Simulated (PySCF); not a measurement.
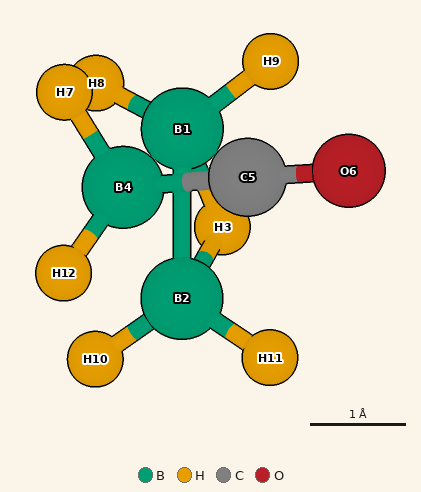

The input geometry (ball-and-stick view, seen at an oblique angle; atoms are numbered from 1 in the order of the input). Bond lengths as drawn: B–B 1.81 Å, B–C 1.47 Å, B–H 1.18 to 1.29 Å and C–O 1.15 Å.

Geometry relaxation, with input and output: CH7B3O

- system: CH7B3O (B3H7(CO))
- method: PBE0-D3(BJ)/def2-SVP geometry optimisation from the GFN2-xTB point and Hessian, gas phase (PySCF 2.14.0)

Input file
```
{"job": {"xc": "PBE0", "basis": "def2-SVP", "kind": "refine"}, "charge": 0, "multiplicity": 1}
B     -0.570293    -0.683719     0.774054
B     -0.593818     1.011043     0.137255
H     -0.955975     0.456732     1.248630
B      0.293475    -0.355386    -0.955593
C      1.626547    -0.122935    -0.394140
O      2.627039     0.088272     0.126611
H      0.128409    -1.492740    -1.225527
H     -1.506470    -1.371651     0.595417
H      0.231622    -1.112633     1.525121
H     -1.544471     1.387680    -0.442331
H      0.190624     1.847960     0.411886
H      0.099646     0.314160    -1.908289
```

The first line tells a small driver script what to run in PySCF; the rest is the geometry in Å.

Launch command:
```bash
OMP_NUM_THREADS=1 python <driver script> task.json out
```

What the program printed
```
step      E/eV     max force
  0     -5215.48969   3.3782
  1     -5215.76540   1.7872
  2     -5215.82136   0.9992
  3     -5215.83688   0.2351
  4     -5215.83497   0.9062
  5     -5215.84089   0.1166
  6     -5215.84096   0.2662
  7     -5215.84283   0.0983
  8     -5215.84191   0.5417
  9     -5215.84359   0.0562
 10     -5215.84374   0.0578
 11     -5215.84396   0.0586
 12     -5215.84399   0.0086
```

Trajectory as extended XYZ (Å, eV, eV/Å), 9 of the 13 frames kept, from step=0 to step=12
```
12
Properties=species:S:1:pos:R:3:forces:R:3 step=0 energy=-5215.48969
B    -0.5703   -0.6837    0.7741    0.1870   0.5340  -1.3100
B    -0.5938    1.0110    0.1373    0.2110  -1.2620  -0.6400
H    -0.9560    0.4567    1.2486   -0.2540   0.2300   0.6260
B     0.2935   -0.3554   -0.9556   -1.3910   0.4500   1.2400
C     1.6265   -0.1229   -0.3941    3.1110   0.5030   1.2170
O     2.6270    0.0883    0.1266   -1.4660  -0.3460  -0.8600
H     0.1284   -1.4927   -1.2255   -0.1250  -0.7900  -0.0190
H    -1.5065   -1.3717    0.5954   -0.7300  -0.2780  -0.1520
H     0.2316   -1.1126    1.5251    0.6720  -0.0530   0.4390
H    -1.5445    1.3877   -0.4423   -0.7350   0.0920  -0.2910
H     0.1906    1.8480    0.4119    0.6660   0.3450   0.2890
H     0.0996    0.3142   -1.9083   -0.1450   0.5760  -0.5370
12
Properties=species:S:1:pos:R:3:forces:R:3 step=2 energy=-5215.82136
B    -0.6090   -0.6781    0.7242    0.0580   0.0340  -0.0990
B    -0.6360    0.9738    0.1022    0.0750  -0.1030  -0.0740
H    -1.0192    0.4599    1.2575    0.0060   0.0260   0.0900
B     0.2929   -0.3141   -0.8466   -0.2510   0.0170   0.0390
C     1.7329   -0.1290   -0.4025    0.8490   0.2010   0.4870
O     2.7781    0.0381    0.0056   -0.5740  -0.1510  -0.3730
H     0.1363   -1.4772   -1.1435   -0.0160  -0.1150   0.0170
H    -1.5710   -1.3799    0.5699   -0.1180  -0.0280  -0.0690
H     0.2351   -1.0594    1.5014    0.0530  -0.0230   0.0750
H    -1.6156    1.3712   -0.4671   -0.1170  -0.0280  -0.0700
H     0.1897    1.7961    0.4239    0.0550   0.0700   0.0420
H     0.1120    0.3653   -1.8321   -0.0210   0.0990  -0.0640
12
Properties=species:S:1:pos:R:3:forces:R:3 step=3 energy=-5215.83688
B    -0.6221   -0.6818    0.7180   -0.1010   0.0010  -0.0100
B    -0.6342    0.9657    0.0941   -0.2050   0.0620   0.0970
H    -0.9455    0.4728    1.2960    0.0230   0.0000  -0.0950
B     0.3019   -0.3038   -0.8268    0.0900  -0.0740  -0.0750
C     1.7597   -0.1123   -0.3908   -0.0810  -0.0150   0.0250
O     2.8149    0.0433   -0.0225    0.0500  -0.0100  -0.0520
H     0.1519   -1.4804   -1.1014    0.0080   0.0350   0.0130
H    -1.6331   -1.3200    0.5298    0.1100   0.0330   0.0120
H     0.2024   -1.1259    1.4891   -0.0100   0.0000   0.0110
H    -1.6567    1.3039   -0.4582    0.1060  -0.0070   0.0340
H     0.1696    1.8277    0.3843   -0.0120  -0.0060   0.0020
H     0.1176    0.3777   -1.8185    0.0210  -0.0180   0.0390
12
Properties=species:S:1:pos:R:3:forces:R:3 step=4 energy=-5215.83497
B    -0.6068   -0.6711    0.7210   -0.1300   0.0140   0.1630
B    -0.6719    0.9758    0.0970    0.1240  -0.0440  -0.0950
H    -0.9834    0.4748    1.2829   -0.0060  -0.0610   0.0240
B     0.3068   -0.3049   -0.8135    0.1240   0.0860  -0.0290
C     1.7757   -0.1560   -0.3871    0.7150   0.1510   0.1820
O     2.8562   -0.0310   -0.0605   -0.8580  -0.1340  -0.2590
H     0.1368   -1.4660   -1.1378    0.0490   0.0460  -0.0030
H    -1.5883   -1.3457    0.5326    0.0000  -0.0080   0.0190
H     0.2132   -1.0745    1.5229   -0.0260   0.0130  -0.0460
H    -1.6861    1.2945   -0.4756    0.0480  -0.0140   0.0070
H     0.1254    1.8441    0.3871   -0.0340  -0.0060   0.0000
H     0.1489    0.4269   -1.7760   -0.0070  -0.0440   0.0380
12
Properties=species:S:1:pos:R:3:forces:R:3 step=6 energy=-5215.84096
B    -0.6279   -0.6758    0.7318    0.1010  -0.0180  -0.0960
B    -0.6575    0.9674    0.0999    0.1220   0.0340   0.0370
H    -0.9995    0.4661    1.2798   -0.0330   0.0630   0.0420
B     0.3087   -0.2985   -0.8164    0.0190  -0.0230   0.1110
C     1.7759   -0.1359   -0.4029    0.1790   0.0880   0.0810
O     2.8521    0.0070   -0.0874   -0.2410  -0.0710  -0.0880
H     0.1411   -1.4657   -1.1068    0.0320  -0.0340  -0.0270
H    -1.6026   -1.3508    0.5322   -0.0730  -0.0350  -0.0060
H     0.1940   -1.0855    1.5255   -0.0010   0.0070  -0.0190
H    -1.6537    1.3137   -0.4792   -0.0550  -0.0060  -0.0320
H     0.1415    1.8249    0.4166   -0.0210  -0.0010  -0.0010
H     0.1542    0.3998   -1.8001   -0.0290  -0.0040  -0.0020
12
Properties=species:S:1:pos:R:3:forces:R:3 step=8 energy=-5215.84191
B    -0.6374   -0.6805    0.7206   -0.0010   0.0120   0.0080
B    -0.6456    0.9718    0.1079   -0.0860   0.0070   0.0250
H    -0.9973    0.4684    1.2849    0.0050  -0.0040  -0.0200
B     0.3097   -0.2983   -0.8060    0.0550  -0.0040  -0.0120
C     1.7765   -0.1089   -0.4075    0.4900   0.0010   0.1220
O     2.8610    0.0214   -0.1072   -0.5210  -0.0360  -0.1440
H     0.1798   -1.4788   -1.0744   -0.0150   0.0200   0.0090
H    -1.6288   -1.3366    0.5132    0.0260   0.0120  -0.0050
H     0.1742   -1.1073    1.5141    0.0010  -0.0060   0.0100
H    -1.6422    1.3203   -0.4759    0.0140   0.0030   0.0120
H     0.1534    1.8266    0.4289    0.0060  -0.0050  -0.0050
H     0.1231    0.3687   -1.8055    0.0250  -0.0010   0.0000
12
Properties=species:S:1:pos:R:3:forces:R:3 step=9 energy=-5215.84359
B    -0.6300   -0.6762    0.7248    0.0220  -0.0190  -0.0200
B    -0.6524    0.9707    0.1050   -0.0070   0.0180  -0.0050
H    -0.9957    0.4695    1.2861    0.0060   0.0050  -0.0170
B     0.3112   -0.2984   -0.8127   -0.0220  -0.0010   0.0380
C     1.7765   -0.1239   -0.4044   -0.0550  -0.0080   0.0080
O     2.8520    0.0067   -0.0893    0.0420   0.0040  -0.0080
H     0.1645   -1.4726   -1.0955    0.0050   0.0070  -0.0010
H    -1.6156   -1.3409    0.5229    0.0040   0.0010  -0.0010
H     0.1883   -1.0959    1.5162   -0.0040  -0.0020   0.0010
H    -1.6530    1.3122   -0.4754    0.0080   0.0010   0.0030
H     0.1457    1.8295    0.4179   -0.0060  -0.0020  -0.0020
H     0.1350    0.3859   -1.8026    0.0070  -0.0030   0.0030
12
Properties=species:S:1:pos:R:3:forces:R:3 step=10 energy=-5215.84374
B    -0.6293   -0.6778    0.7242   -0.0070   0.0190   0.0120
B    -0.6559    0.9730    0.1049    0.0370  -0.0270  -0.0050
H    -1.0002    0.4684    1.2809   -0.0150   0.0010   0.0300
B     0.3101   -0.2990   -0.8050    0.0410   0.0090  -0.0150
C     1.7783   -0.1280   -0.4043    0.0260   0.0260   0.0200
O     2.8581    0.0054   -0.1030   -0.0500  -0.0190  -0.0220
H     0.1622   -1.4707   -1.0949    0.0030  -0.0060  -0.0040
H    -1.6124   -1.3446    0.5212   -0.0130  -0.0040  -0.0020
H     0.1851   -1.0937    1.5216   -0.0010   0.0030  -0.0050
H    -1.6533    1.3150   -0.4786   -0.0130  -0.0030  -0.0080
H     0.1417    1.8308    0.4206   -0.0010   0.0010   0.0010
H     0.1418    0.3880   -1.7945   -0.0070   0.0000  -0.0020
12
Properties=species:S:1:pos:R:3:forces:R:3 step=12 energy=-5215.84399
B    -0.6316   -0.6771    0.7250    0.0050   0.0030  -0.0050
B    -0.6542    0.9720    0.1057   -0.0030  -0.0020   0.0020
H    -1.0013    0.4688    1.2836   -0.0010   0.0020   0.0010
B     0.3118   -0.2973   -0.8056    0.0040  -0.0030   0.0000
C     1.7791   -0.1243   -0.4056   -0.0020  -0.0010   0.0080
O     2.8595    0.0043   -0.1054   -0.0050   0.0000  -0.0070
H     0.1676   -1.4711   -1.0913    0.0000   0.0030   0.0000
H    -1.6161   -1.3423    0.5195    0.0010   0.0000  -0.0010
H     0.1830   -1.0956    1.5206   -0.0010   0.0000   0.0000
H    -1.6524    1.3132   -0.4783    0.0010   0.0000   0.0010
H     0.1423    1.8307    0.4220   -0.0010  -0.0010   0.0000
H     0.1387    0.3856   -1.7971    0.0020  -0.0010   0.0010
```

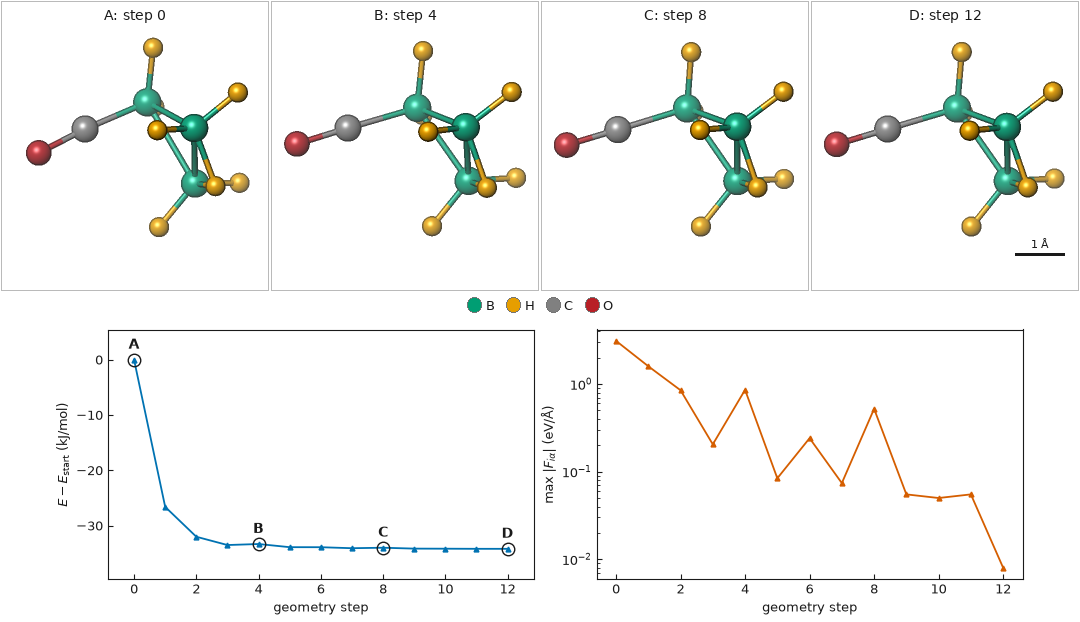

Frames of the relaxation (ball-and-stick view, seen at a tilt) above the curves, on which the letters mark them (steps are counted from 0).

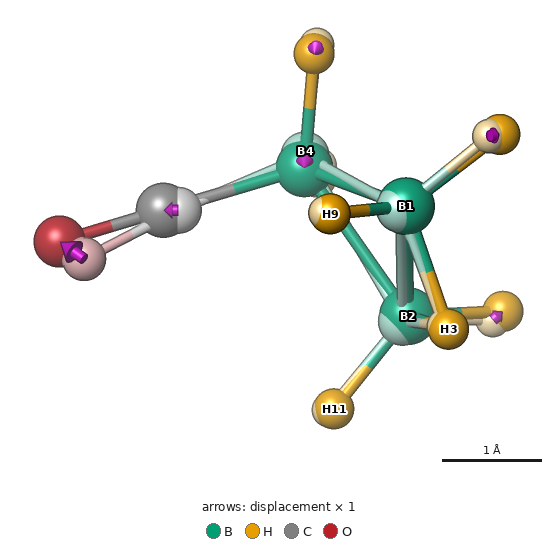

Start (faint) and end (solid) with the displacements as pink arrows, at true length (ball-and-stick view, seen at a tilt). The two geometries are laid on each other by the best rigid fit. O6 moves most after the best rigid fit: 0.34 Å. Largest moves by element: O 0.34 Å, B 0.16 Å, C 0.15 Å, H 0.14 Å. Among the contacts that change: B1–B4 1.961 → 1.838 Å, B4–C5 1.465 → 1.531 Å, B1–B2 1.811 → 1.762 Å, B4–H12 1.181 → 1.216 Å. Among the angles that change: B1–B4–C5 95.1° → 107.3°, B1–H3–B2 88.8° → 83.2°, C5–B4–H7 111.6° → 106.5°. After 12 geometry steps the energy has fallen by 34.2 kJ/mol. The largest force component goes from 3.1 to 0.008 eV/Å. (Atoms are counted from 1 in the order of the input.)

Results in brief

```csv
quantity,value
outcome,converged
total energy,−191.678733 hartree
hardware,"1 CPU thread, shared host"
wall time,65 s
peak memory,0.52 GiB
```

Hardware: one thread of Arm Neoverse V1. The machine was shared with other jobs.
